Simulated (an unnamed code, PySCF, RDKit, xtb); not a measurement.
# C3H7BZn: from the formula to a structure

Task: start from the formula C3H7BZn, draw up candidate structures, narrow them down in stages, and characterise the one that lies lowest at 298.15 K.

The funnel: GFN2-xTB relaxations, single points with a density functional, relaxations at B3LYP/6-31G*, harmonic vibrations, and a last energy at a higher level. All values are calculated.

4 further runs of the same task are left out: 4 set aside as unsound or not needed.

## (1) Possible bonding patterns

A program enumerates the bonding patterns with one Lewis structure each (two rings at most, one unusual centre or charged pair), with their diastereomers. O–O, O–halogen and N–halogen bonds and N–N–N chains are not drawn. That gives 93 candidates.

c028 C/B=[CH]\[Zn][CH3]; c039 [ZnH][CH]1CBC1; c062 [BH2][Zn]/[CH]=C\C; c065 C/C=B/[CH2][ZnH]; c074 C[C@]1([ZnH])BC1; c085 CB1C[C@@H]1[ZnH]; c101 CC/C=[B]\[ZnH]; c107 B=C[CH2][Zn][CH3]; c113 B/[C]([ZnH])=C/C; c116 C[C@@H]1[BH][Zn][CH2]1; c129 C/B=[C](/C)[ZnH]; c136 C[C@@H]1B[C@@H]1[ZnH]; c140 C/C=[B]\[Zn][CH3]; c152 C/C=C/[BH][ZnH]; c165 [BH]1CC[CH2][Zn]1; c170 B/C=[C](/C)[ZnH]; c178 B/C=C\[CH2][ZnH]; c179 CB/C=[CH]\[ZnH]; c189 B[C@]1(C)[CH2][Zn]1; c211 B[C@H]([ZnH])C=C; c212 CC[B]1[CH2][Zn]1; c215 [BH2][Zn][C](=C)C; c219 CC/C=[B]/[ZnH]; c222 BC/C=[CH]\[ZnH]; c231 C=[CH][Zn][BH]C; c247 B[C](=C)[Zn][CH3]; c259 B/C=[CH]/[Zn][CH3]; c271 BC(=C)[CH2][ZnH]; c280 C[C]1(C)[BH][Zn]1; c287 C[C@@H]1C[B]1[ZnH]; c291 C=C(C)[BH][ZnH]; c295 B1C[CH2][Zn][CH2]1; c304 C/C=[B]/[Zn][CH3]; c342 C=CC[BH][ZnH]; c348 CC[C@@H]1[BH][Zn]1; c351 C/C=C\[BH][ZnH]; c357 B/C=[C](\C)[ZnH]; c362 B[C@@H]1C[CH2][Zn]1; c366 [ZnH][CH2][C@@H]1BC1; c376 C=[B][Zn][CH2]C; and 53 more.

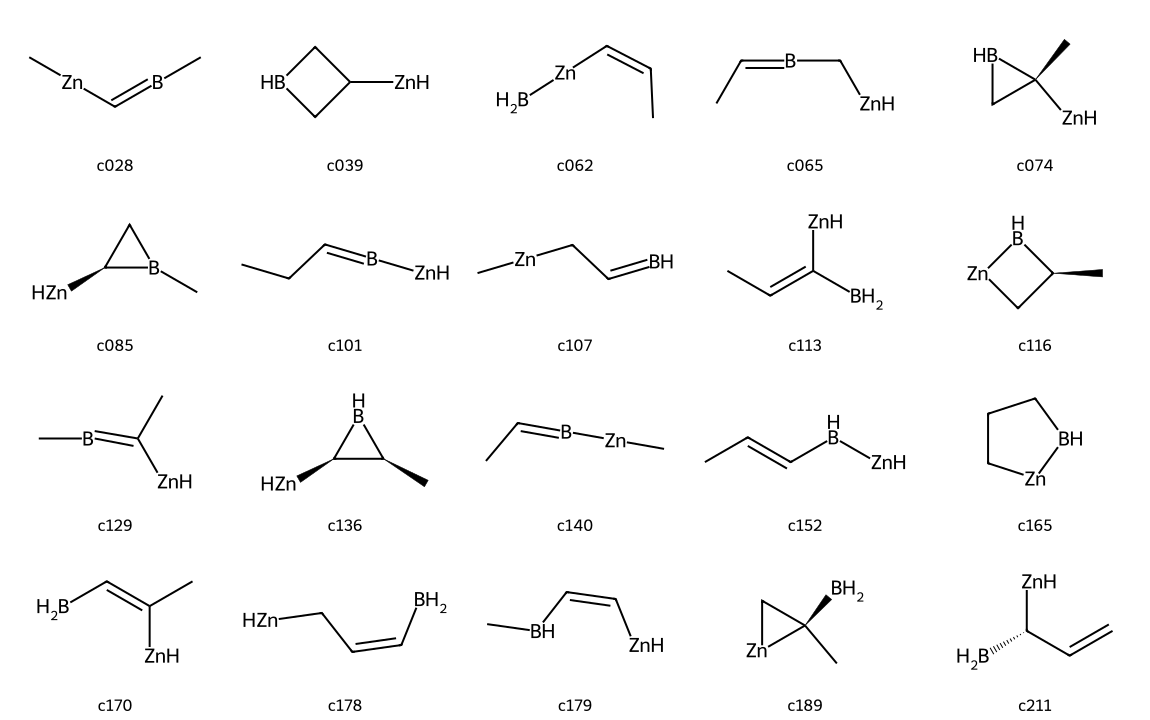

Structural formulas of the candidates (the first 20).

Candidates are built by distance geometry, with a force field where one applies, in up to four conformers (letters a to d).

## (2) Search with GFN2-xTB

All 149 starts are relaxed the same way. One of them, c385a (enumerated, embedded by distance geometry and UFF), in full:

start.xyz

```xyz
12
c385a
C      0.031609    -0.200728    -0.460861
C      0.073846     1.289461    -0.917413
C     -1.228440     0.656701    -0.381758
B     -0.048973    -1.214256    -1.716661
Zn    -0.048094    -2.410496     0.168416
H     -0.057634    -2.369824    -1.549411
H     -0.118862    -0.827587    -2.826593
H      1.042939    -0.734313     1.451823
H      0.613740     1.923326    -0.202750
H      0.066719     1.474046    -2.025643
H     -1.400756     1.008985     0.654927
H     -2.006843     0.583850    -1.173346
```

Command:

```bash
$ xtb start.xyz --gfn 2 --opt
```

Standard output, cut to the lines that bear on the results:

```text
* xtb version 6.7.1
[...]
          :  # basis functions                  27          :
[...]
          :  # electrons                        24          :
[...]
          :  Hamiltonian                  GFN2-xTB          :
[...]
          :  net charge                          0          :
          :  unpaired electrons                  0          :
[...]
   *** convergence criteria satisfied after 19 iterations ***
[...]
   *** GEOMETRY OPTIMIZATION CONVERGED AFTER 33 ITERATIONS ***
[...]
   *** convergence criteria satisfied after 3 iterations ***
[...]
         ::                     SUMMARY                     ::
         :::::::::::::::::::::::::::::::::::::::::::::::::::::
         :: total energy             -11.746283366529 Eh    ::
         :: gradient norm              0.000436858744 Eh/a0 ::
         :: HOMO-LUMO gap              4.007876541796 eV    ::
         ::.................................................::
         :: SCC energy               -11.916979851217 Eh    ::
         :: -> isotropic ES            0.035014929734 Eh    ::
         :: -> anisotropic ES          0.005000859807 Eh    ::
         :: -> anisotropic XC          0.006809091424 Eh    ::
         :: -> dispersion             -0.007659073207 Eh    ::
         :: repulsion energy           0.170696484688 Eh    ::
         :: add. restraining           0.000000000000 Eh    ::
         :: total charge               0.000000000000 e     ::
         :::::::::::::::::::::::::::::::::::::::::::::::::::::
[...]
        12        2.0000           -0.3558645              -9.6836 (HOMO)
        13                         -0.2085777              -5.6757 (LUMO)
[...]
          | TOTAL ENERGY              -11.746283366529 Eh   |
          | GRADIENT NORM               0.000436858744 Eh/α |
          | HOMO-LUMO GAP               4.007876541796 eV   |
           -------------------------------------------------
[...]
```

## (3) What the search left

124 of the 149 relaxations converged; 24 ended on a minimum already found. 100 distinct structures remain, the lowest 22 here:

```csv
label,start,SMILES after,spin,energy (kcal/mol),note
c528b,drawn,[Zn][BH2][CH]1[CH2][CH2]1 ‡,singlet,0.0,bonds changed
c152b,drawn,[CH3][CH][CH][BH2][Zn] ‡,singlet,1.9,bonds changed
c591a,drawn,[CH3][CH][CH][BH2][Zn] ‡,singlet,2.0,bonds changed
c189a,drawn,[CH2][C]([CH3])[BH2][Zn] ‡,singlet,2.5,bonds changed
c039a,drawn,[Zn][BH]1[CH2][CH2][CH2]1 ‡,singlet,2.9,bonds changed
c351b,drawn,[CH3][CH][CH][BH2][Zn] ‡,singlet,2.9,bonds changed
c986a,drawn,[CH2][CH][CH2][BH2][Zn] ‡,singlet,3.0,bonds changed
c986b,drawn,[CH2][CH][CH2][BH2][Zn] ‡,singlet,4.9,bonds changed
c211a,drawn,[CH2][CH][CH2][BH2][Zn] ‡,singlet,8.0,bonds changed
c116b,drawn,[CH3][CH]1[CH2][BH]1[Zn] ‡,singlet,10.4,bonds changed
c382b,drawn,[CH2][CH][BH]([CH3])[Zn] ‡,singlet,10.5,bonds changed
c477b,drawn,[CH2][CH][BH]([CH3])[Zn] ‡,singlet,11.0,bonds changed
c768b,drawn,[CH3][CH]1[CH2][BH]1[Zn] ‡,singlet,12.1,bonds changed
c259b,drawn,[BH2][CH][CH][CH3].[Zn] ‡,singlet,13.4,loosely bound
c586a,drawn,[CH3][CH2][CH][BH][Zn] ‡,singlet,17.0,bonds changed
c759b,drawn,[BH]1[CH2][CH2][CH2]1.[Zn] ‡,singlet,17.0,fell apart
c618b,drawn,[CH3][BH][CH][CH2][Zn] ‡,singlet,17.2,bonds changed
c382a,drawn,[CH2][CH][BH][CH3].[Zn] ‡,singlet,18.6,loosely bound
c219b,drawn,[CH3][CH2][CH][BH][Zn] ‡,singlet,18.9,bonds changed
c528a,drawn,[BH2][CH]1[CH2][CH2]1.[Zn] ‡,singlet,19.4,fell apart
c712a,drawn,[CH2][CH]1[BH2][CH2]1.[Zn] ‡,singlet,19.6,loosely bound
c219a,drawn,[CH3][CH2][CH][BH][Zn] ‡,singlet,19.6,bonds changed
```

‡ marks the bonded skeleton alone, with all bonds drawn single: no Lewis structure was assigned that passes a check against the bond lengths.

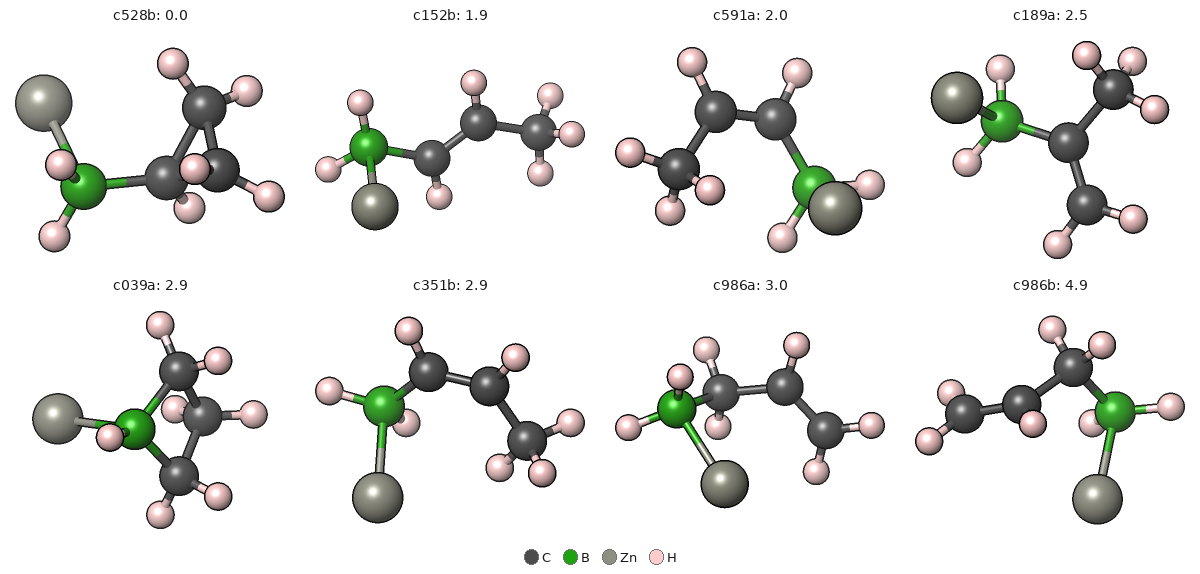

The 8 lowest minima that did not fall apart, with their GFN2-xTB energies in kcal/mol.

## (4) Single points on the low minima

A choice of the minima (the low ones first, few conformers of a pattern, up to a cap) and the lowest that fell apart get a single point at r2SCAN-D4/def2-SVP on the tight-binding geometry, and one at HF/STO-3G for comparison. The lowest singlets are also tried as triplets at the same geometry (label ending in t). Within 30 kcal/mol but not screened, among others: c351b, c211a, c712a, c219a, c222a, c869a, c211b, c759a, c869b, c178b and 11 more. The first, c528b:

input.yaml

```yaml
crystal:
  periodic: [false, false, false]
  atoms:
    - {symbol: C, position_ang: [-0.000988, 0.228759, -1.686628]}
    - {symbol: C, position_ang: [0.363168, 1.659786, -2.010847]}
    - {symbol: C, position_ang: [-0.364602, 1.358909, -0.746565]}
    - {symbol: B, position_ang: [1.125226, -0.810889, -1.309522]}
    - {symbol: Zn, position_ang: [0.361750, -1.542297, 0.530909]}
    - {symbol: H, position_ang: [1.178097, -1.816745, -1.929632]}
    - {symbol: H, position_ang: [2.144644, -0.376101, -0.891644]}
    - {symbol: H, position_ang: [-0.841138, -0.140393, -2.270710]}
    - {symbol: H, position_ang: [1.403860, 1.939793, -1.944782]}
    - {symbol: H, position_ang: [-0.171561, 2.161101, -2.805220]}
    - {symbol: H, position_ang: [-1.400830, 1.657710, -0.667850]}
    - {symbol: H, position_ang: [0.182105, 1.444633, 0.186316]}
basis:
  gaussian: {orbitals: def2-SVP}
scf: {lower_state_search: "off"}
hamiltonian: {xc: {name: r2SCAN}, dispersion: d4}
```

Command:

```bash
$ dft run input.yaml --threads 2 --pin off --max-ram 4350MiB --events-out events.jsonl --progress --plain --runs-dir runs
```

Standard output, cut to the lines that bear on the results:

```text
Warning: RAYON_NUM_THREADS=2 ignored (pool sized by the plan → 2); use --threads N
Functional definition: r2SCAN
  name "r2SCAN"
[...]
1392 factors; their error is unknown
[...]
mean field -52306.88190577 eV, -1922.2424551591 hartree, gradient 6.0e-6 eV, S^2 0.000000; 0 other end points of the search recorded, 0 dependent functions left out
reference -52306.88192025 eV, -1922.2424556912 hartree; 30, 30 occupied and 92, 92 virtual orbitals, 1392 factors
Total energy: -52306.94858312 eV, -1922.2449055063 hartree
Checks for a lower state left out: stability, starts, cluster_reference, orbital_swaps, neighbouring_geometries, increment
```

Run time: 2.9 s. Hardware: 2 threads of Arm Neoverse V2, shared host.

Relative energies in kcal/mol, each column from its lowest structure that stays in one piece:

```csv
label,SMILES,spin,GFN2-xTB,HF/STO-3G,r2SCAN-D4/def2-SVP
c382b,[CH2][CH][BH]([CH3])[Zn] ‡,singlet,10.5,16.7,0.0
c152b,[CH3][CH][CH][BH2][Zn] ‡,singlet,1.9,13.7,3.2
c477b,[CH2][CH][BH]([CH3])[Zn] ‡,singlet,11.0,16.8,4.2
c591a,[CH3][CH][CH][BH2][Zn] ‡,singlet,2.0,16.3,4.7
c189a,[CH2][C]([CH3])[BH2][Zn] ‡,singlet,2.5,14.8,5.8
c382a,[CH2][CH][BH][CH3].[Zn] ‡,singlet,18.6,55.4,6.8
c618b,[CH3][BH][CH][CH2][Zn] ‡,singlet,17.2,57.6,7.7
c039a,[Zn][BH]1[CH2][CH2][CH2]1 ‡,singlet,2.9,0.0,8.8
c986a,[CH2][CH][CH2][BH2][Zn] ‡,singlet,3.0,15.2,9.7
c528b,[Zn][BH2][CH]1[CH2][CH2]1 ‡,singlet,0.0,13.2,10.7
c986b,[CH2][CH][CH2][BH2][Zn] ‡,singlet,4.9,18.3,12.5
c116b,[CH3][CH]1[CH2][BH]1[Zn] ‡,singlet,10.4,4.5,13.4
c768b,[CH3][CH]1[CH2][BH]1[Zn] ‡,singlet,12.1,3.3,13.8
c259b,[BH2][CH][CH][CH3].[Zn] ‡,singlet,13.4,64.4,15.7
c759b,[BH]1[CH2][CH2][CH2]1.[Zn] ‡,singlet,17.0,71.6,17.4
c586a,[CH3][CH2][CH][BH][Zn] ‡,singlet,17.0,15.9,19.4
c219b,[CH3][CH2][CH][BH][Zn] ‡,singlet,18.9,13.5,21.4
c382bt,[CH2][CH][BH]([CH3])[Zn] ‡,triplet,–,–,44.4
c152bt,[CH3][CH][CH][BH2][Zn] ‡,triplet,–,–,47.5
```

‡ marks the bonded skeleton alone, with all bonds drawn single: no Lewis structure was assigned that passes a check against the bond lengths.

Measured from c382b, GFN2-xTB misplaces c528b by 21 kcal/mol against r2SCAN-D4/def2-SVP, so minima dropped on its energies alone could hide the lowest isomer.

## (5) Relaxing the best candidates

6 candidates are relaxed at B3LYP/6-31G* (chosen among the lowest in one piece). The first, c382b:

input.yaml

```yaml
basis:
  gaussian:
    orbitals: 6-31G_st_-spherical.json
crystal:
  periodic: [false, false, false]
  atoms:
    - symbol: C
      position_ang: [-2.624483, -1.155208, 0.697712]
    - symbol: C
      position_ang: [-1.516621, -0.954936, 1.411409]
    - symbol: C
      position_ang: [-0.622374, 1.220232, -0.003410]
    - symbol: B
      position_ang: [-0.431311, 0.153071, 1.169272]
    - symbol: Zn
      position_ang: [-1.101788, 1.201182, 2.897984]
    - symbol: H
      position_ang: [-3.325065, -1.949429, 0.912047]
    - symbol: H
      position_ang: [-2.864395, -0.542720, -0.156951]
    - symbol: H
      position_ang: [-1.333027, -1.664274, 2.221066]
    - symbol: H
      position_ang: [-1.646501, 1.579729, -0.113282]
    - symbol: H
      position_ang: [-0.355205, 0.765392, -0.958261]
    - symbol: H
      position_ang: [0.028026, 2.089945, 0.107097]
    - symbol: H
      position_ang: [0.674899, -0.093571, 1.517945]
hamiltonian:
  xc: {name: B3LYP}
scf:
  lower_state_search: off
relax:
  f_tol: 0.003
```

The basis set 6-31G* is read from a file made from the Basis Set Exchange's data (not shown).

Command:

```bash
$ dft run input.yaml --threads 2 --pin off --max-ram 4350MiB --events-out events.jsonl --progress --plain --runs-dir runs
```

Standard output, cut to the lines that bear on the results:

```text
Warning: RAYON_NUM_THREADS=2 ignored (pool sized by the plan → 2); use --threads N
[...]
Functional definition: B3LYP
  name "B3LYP"
[...]
1241 factors; integrals over basis functions are off by at most 3.9e-4 eV
[...]
mean field -52312.74349222 eV, -1922.4578644879 hartree, gradient 4.8e-6 eV, S^2 0.000000; 0 other end points of the search recorded, 0 dependent functions left out
[...]
Atom 8 at    -1.661925     1.555062    -0.211185 Å, force    -0.000779     0.000055     0.000240 eV/Å
Atom 9 at    -0.301194     0.699382    -0.929117 Å, force     0.000326     0.000235     0.001073 eV/Å
Atom 10 at     0.000676     2.103622     0.077760 Å, force     0.000112     0.000730     0.000127 eV/Å
Atom 11 at     0.636984    -0.051870     1.571141 Å, force     0.000517    -0.000610     0.000016 eV/Å
Dipole moment:    -0.166944     0.055709     0.125963 e Å
Checks for a lower state left out: stability, starts, cluster_reference, orbital_swaps, neighbouring_geometries, increment
```

Wall time 23 s (2 threads of Arm Neoverse V2, shared host).

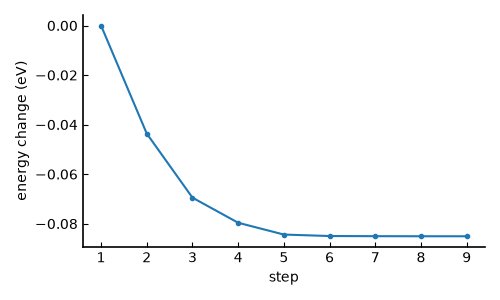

Energy along the run, all evaluated steps.

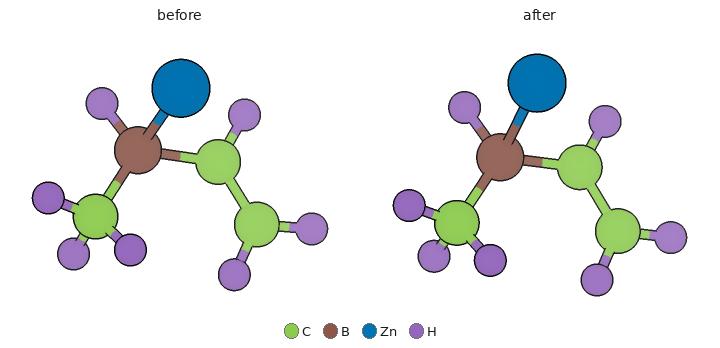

Before and after, at one scale.

After the run. Bond lengths: C1–C2 1.347 Å, C2–B4 1.564 Å, C3–B4 1.586 Å, B4–Zn5 2.245 Å, C1–H6 1.089 Å, C1–H7 1.088 Å, C2–H8 1.093 Å, C3–H9 1.096 Å, C3–H10 1.104 Å, C3–H11 1.096 Å, B4–H12 1.206 Å. Some angles: C1–C2–B4 124.6°, C2–B4–C3 122.2°, C2–B4–Zn5 94.0°, C3–B4–Zn5 105.8°, C1–C2–H8 116.3°, B4–C2–H8 118.8°, C2–C1–H6 122.6°, C2–C1–H7 121.7°, C2–B4–H12 115.8°, C3–B4–H12 117.7°.

(Continued in part 2 of 3.)
